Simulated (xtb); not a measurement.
## CH₉BN₂Si: single-point calculation

The run: single-point calculation of CH₉BN₂Si, SMILES BN[SiH](C)N. Method and program: GFN2-xTB (xtb 6.7.1).

The geometry comes from this level: GFN2-xTB.

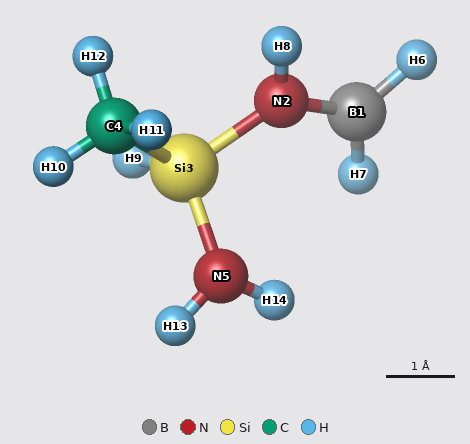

**Figure 1.** The structure (ball-and-stick view, seen at a tilt; atoms are numbered from 1 in the order of the input). Bond lengths as drawn: B–H 1.17 Å, B–N 1.39 Å, C–H 1.08 to 1.09 Å, C–Si 1.89 Å, H–N 1.01 Å, H–Si 1.48 Å and N–Si 1.72 to 1.75 Å.

Input (coord):
```
$coord
     -1.738434651088      3.235324508927      2.688891302730  b
     -1.533645030963      0.839926570612      1.634329638883  n
     -0.008182514120     -0.085793566058     -1.146648017900  si
     -0.022638918973     -3.660928626715     -1.306462156260  c
      3.087547925981      0.887774436088     -0.867195318591  n
     -2.838557611800      3.525359674534      4.591845510228  h
     -0.794100712090      4.938553562313      1.631022618165  h
     -2.377842382617     -0.584246625951      2.579173803934  h
     -1.432091149025      0.986531523361     -3.292432032413  h
      0.921695020025     -4.308122029877     -3.006459777973  h
      0.944692986962     -4.500307176751      0.296290159080  h
     -1.934455941996     -4.403194151207     -1.349642398208  h
      4.330571976237      0.485149387975     -2.252024417239  h
      3.395441003466      2.643972512748     -0.200707811697  h
$end
```

File detailed.inp:
```
$scc
   maxiterations=20
$end
```

Run on 1 thread of Intel Xeon @ 2.50GHz (Skylake/Cascade Lake), 189 GiB of memory available, shared host.

Run as:
```bash
xtb -I detailed.inp --sp --chrg 0 --gfn 2 -- coord > xtb.out
```

Output:
```
* xtb version 6.7.1
   ID    Z sym.   atoms
    1    5 b      1
    2    7 n      2, 5
    3   14 si     3
    4    6 c      4
    5    1 h      6-14

           -------------------------------------------------
          |                Calculation Setup                |
           -------------------------------------------------

          program call               : xtb -I detailed.inp --sp --chrg 0 --gfn 2 -- coord
          coordinate file            : coord
          omp threads                :                     1

           -------------------------------------------------
          |                 G F N 2 - x T B                 |
           -------------------------------------------------

      * Hamiltonian:
        H0-scaling (s, p, d)           1.850000    2.230000    2.230000
        zeta-weighting                 0.500000
      * Dispersion:
        s8                             2.700000
        a1                             0.520000
        a2                             5.000000
        s9                             5.000000
      * Repulsion:
        kExp                           1.500000    1.000000
        rExp                           1.000000
      * Coulomb:
        alpha                          2.000000
        third order                    shell-resolved
        anisotropic                    true
        a3                             3.000000
        a5                             4.000000
        cn-shift                       1.200000
        cn-exp                         4.000000
        max-rad                        5.000000

          ...................................................
          :                      SETUP                      :
          :.................................................:
          :  # basis functions                  35          :
          :  # atomic orbitals                  34          :
          :  # shells                           20          :
          :  # electrons                        30          :
          :  max. iterations                    20          :
          :  Hamiltonian                  GFN2-xTB          :
          :  restarted?                      false          :
          :  GBSA solvation                  false          :
          :  PC potential                    false          :
          :  electronic temp.          300.0000000     K    :
          :  accuracy                    1.0000000          :
          :  -> integral cutoff          0.2500000E+02      :
          :  -> integral neglect         0.1000000E-07      :
          :  -> SCF convergence          0.1000000E-05 Eh   :
          :  -> wf. convergence          0.1000000E-03 e    :
          :  Broyden damping             0.4000000          :
          :  net charge                          0          :
          :  unpaired electrons                  0          :
          ...................................................

 iter      E             dE          RMSdq      gap      omega  full diag
   1    -15.6740337 -0.156740E+02  0.774E+00    5.51       0.0  T
   2    -15.7866675 -0.112634E+00  0.492E+00    4.23       1.0  T
   3    -15.7907284 -0.406093E-02  0.260E+00    5.47       1.0  T
   4    -15.7982033 -0.747492E-02  0.117E+00    4.94       1.0  T
   5    -15.8030499 -0.484659E-02  0.577E-01    5.41       1.0  T
   6    -15.8039315 -0.881634E-03  0.293E-01    5.20       1.0  T
   7    -15.8041937 -0.262130E-03  0.135E-01    5.20       1.0  T
   8    -15.8042201 -0.264392E-04  0.522E-02    5.21       1.0  T
   9    -15.8042280 -0.791355E-05  0.170E-02    5.22       1.6  T
  10    -15.8042276  0.461027E-06  0.126E-02    5.22       2.1  T
  11    -15.8042281 -0.564517E-06  0.296E-03    5.22       9.0  T
  12    -15.8042282 -0.421406E-07  0.130E-03    5.22      20.6  T
  13    -15.8042282 -0.797893E-08  0.163E-04    5.22     164.3  T
  14    -15.8042282 -0.161808E-10  0.462E-05    5.22     578.5  T

   *** convergence criteria satisfied after 14 iterations ***

         #    Occupation            Energy/Eh            Energy/eV
      -------------------------------------------------------------
         1        2.0000           -0.7337450             -19.9662
       ...           ...                  ...                  ...
         9        2.0000           -0.4592828             -12.4977
        10        2.0000           -0.4499751             -12.2444
        11        2.0000           -0.4295424             -11.6884
        12        2.0000           -0.4065229             -11.0621
        13        2.0000           -0.4017681             -10.9327
        14        2.0000           -0.3936104             -10.7107
        15        2.0000           -0.3849452             -10.4749 (HOMO)
        16                         -0.1931057              -5.2547 (LUMO)
        17                         -0.1411777              -3.8416
        18                         -0.1323027              -3.6001
        19                         -0.0910761              -2.4783
        20                          0.0070678               0.1923
       ...                                ...                  ...
        34                          0.7076522              19.2562
      -------------------------------------------------------------
                  HL-Gap            0.1918395 Eh            5.2202 eV
             Fermi-level           -0.2890254 Eh           -7.8648 eV

 SCC (total)                   0 d,  0 h,  0 min,  0.019 sec
 SCC setup                      ...        0 min,  0.000 sec (  1.077%)
 Dispersion                     ...        0 min,  0.000 sec (  0.804%)
 classical contributions        ...        0 min,  0.000 sec (  0.246%)
 integral evaluation            ...        0 min,  0.003 sec ( 18.062%)
 iterations                     ...        0 min,  0.010 sec ( 51.492%)
 molecular gradient             ...        0 min,  0.005 sec ( 27.042%)
 printout                       ...        0 min,  0.000 sec (  0.981%)

         :::::::::::::::::::::::::::::::::::::::::::::::::::::
         ::                     SUMMARY                     ::
         :::::::::::::::::::::::::::::::::::::::::::::::::::::
         :: total energy             -15.599171561696 Eh    ::
         :: gradient norm              0.000756775013 Eh/a0 ::
         :: HOMO-LUMO gap              5.220218710805 eV    ::
         ::.................................................::
         :: SCC energy               -15.804210377656 Eh    ::
         :: -> isotropic ES            0.057524682711 Eh    ::
         :: -> anisotropic ES          0.009778135377 Eh    ::
         :: -> anisotropic XC          0.001815630303 Eh    ::
         :: -> dispersion             -0.008240395886 Eh    ::
         :: repulsion energy           0.205038815961 Eh    ::
         :: add. restraining           0.000000000000 Eh    ::
         :: total charge               0.000000000000 e     ::
         :::::::::::::::::::::::::::::::::::::::::::::::::::::

           -------------------------------------------------
          |                Property Printout                |
           -------------------------------------------------

    * Orbital Energies and Occupations

         #    Occupation            Energy/Eh            Energy/eV
      -------------------------------------------------------------
         1        2.0000           -0.7337450             -19.9662
       ...           ...                  ...                  ...
         3        2.0000           -0.5678434             -15.4518
         4        2.0000           -0.5495351             -14.9536
         5        2.0000           -0.5126067             -13.9487
         6        2.0000           -0.4986867             -13.5700
         7        2.0000           -0.4705460             -12.8042
         8        2.0000           -0.4640329             -12.6270
         9        2.0000           -0.4592828             -12.4977
        10        2.0000           -0.4499751             -12.2444
        11        2.0000           -0.4295424             -11.6884
        12        2.0000           -0.4065229             -11.0621
        13        2.0000           -0.4017681             -10.9327
        14        2.0000           -0.3936104             -10.7107
        15        2.0000           -0.3849452             -10.4749 (HOMO)
        16                         -0.1931057              -5.2547 (LUMO)
        17                         -0.1411777              -3.8416
        18                         -0.1323027              -3.6001
        19                         -0.0910761              -2.4783
        20                          0.0070678               0.1923
        21                          0.0228815               0.6226
        22                          0.0515948               1.4040
        23                          0.1460129               3.9732
        24                          0.2007456               5.4626
        25                          0.2257147               6.1420
        26                          0.2342197               6.3734
       ...                                ...                  ...
        34                          0.7076522              19.2562
      -------------------------------------------------------------
                  HL-Gap            0.1918395 Eh            5.2202 eV
             Fermi-level           -0.2890254 Eh           -7.8648 eV

     #   Z          covCN         q      C6AA      α(0)
     1   5 b        2.746     0.248    17.667     7.036
     2   7 n        2.520    -0.355    29.182     8.022
     3  14 si       3.462     0.517   101.924    19.636
     4   6 c        3.651    -0.206    24.945     7.174
     5   7 n        2.541    -0.392    30.177     8.158
     6   1 h        0.938    -0.129     6.711     4.050
     7   1 h        0.938    -0.139     7.154     4.182
     8   1 h        0.861     0.152     1.390     1.847
     9   1 h        0.915    -0.076     4.801     3.427
    10   1 h        0.925     0.013     2.842     2.636
    11   1 h        0.925     0.033     2.540     2.492
    12   1 h        0.925     0.018     2.766     2.601
    13   1 h        0.861     0.157     1.356     1.824
    14   1 h        0.861     0.160     1.332     1.808

 Mol. C6AA /au·bohr⁶  :       2095.698747
 Mol. C8AA /au·bohr⁸  :      59139.519976
 Mol. α(0) /au        :         74.894176

Wiberg/Mayer (AO) data.
largest (>0.10) Wiberg bond orders for each atom

 ---------------------------------------------------------------------------
     #   Z sym  total        # sym  WBO       # sym  WBO       # sym  WBO
 ---------------------------------------------------------------------------
     1   5 b    3.386 --     2 n    1.418     7 h    0.971     6 h    0.966
     2   7 n    3.434 --     1 b    1.418     8 h    0.963     3 si   0.939
     3  14 si   3.888 --     5 n    1.169     2 n    0.939     4 c    0.873
                             9 h    0.869
     4   6 c    3.977 --    10 h    1.002    12 h    0.996    11 h    0.989
                             3 si   0.873
     5   7 n    3.219 --     3 si   1.169    13 h    0.966    14 h    0.963
     6   1 h    0.983 --     1 b    0.966
     7   1 h    0.981 --     1 b    0.971
     8   1 h    0.977 --     2 n    0.963
     9   1 h    0.994 --     3 si   0.869
    10   1 h    1.000 --     4 c    1.002
    11   1 h    0.999 --     4 c    0.989
    12   1 h    1.000 --     4 c    0.996
    13   1 h    0.975 --     5 n    0.966
    14   1 h    0.974 --     5 n    0.963
 ---------------------------------------------------------------------------

Topologies differ in total number of bonds
Writing topology from bond orders to xtbtopo.mol

molecular dipole:
                 x           y           z       tot (Debye)
 q only:        0.363      -0.226      -0.515
   full:        0.304      -0.379      -0.455       1.693
molecular quadrupole (traceless):
                xx          xy          yy          xz          yz          zz
 q only:        2.853       2.791      -3.108      -0.391      -3.281       0.255
  q+dip:        2.756       4.219      -2.965      -1.787      -4.356       0.208
   full:        2.770       4.139      -2.365      -2.113      -3.261      -0.405

           -------------------------------------------------
          | TOTAL ENERGY              -15.599171561696 Eh   |
          | GRADIENT NORM               0.000756775013 Eh/α |
          | HOMO-LUMO GAP               5.220218710805 eV   |
           -------------------------------------------------

------------------------------------------------------------------------
------------------------------------------------------------------------
 total:
 *  cpu-time:     0 d,  0 h,  0 min,  0.040 sec
 * ratio c/w:     0.978 speedup
 SCF:
 *  cpu-time:     0 d,  0 h,  0 min,  0.018 sec
 * ratio c/w:     0.954 speedup
```

Standard error:
```
normal termination of xtb
```

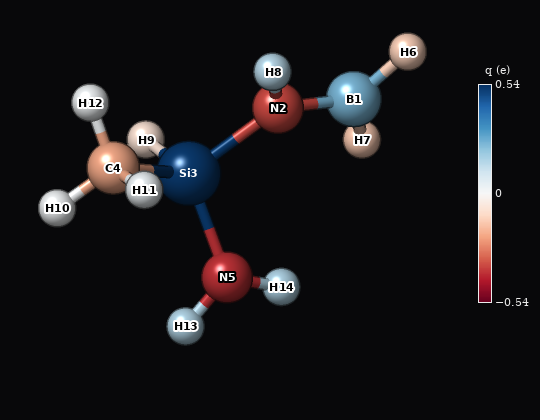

**Figure 2.** Mulliken charges, as the colour of each atom (ball-and-stick view, seen at a tilt; atoms are numbered from 1 in the order of the input). By element: B +0.25, N −0.39 to −0.35, Si +0.52, C −0.21 and H −0.14 to +0.16 e.

Key numbers:

- outcome: converged
- electrons treated: 30
- total energy: −15.599172 hartree
- dispersion energy: −0.008240 hartree
- basis functions: 35
- HOMO: −10.47 eV
- LUMO: −5.25 eV
- dipole moment: 1.69 D
- peak memory: 0.072 GiB

Notes:

Settings noted for this run: method = gfn2-xtb; task = energy; x = {"max_iter": 20}.
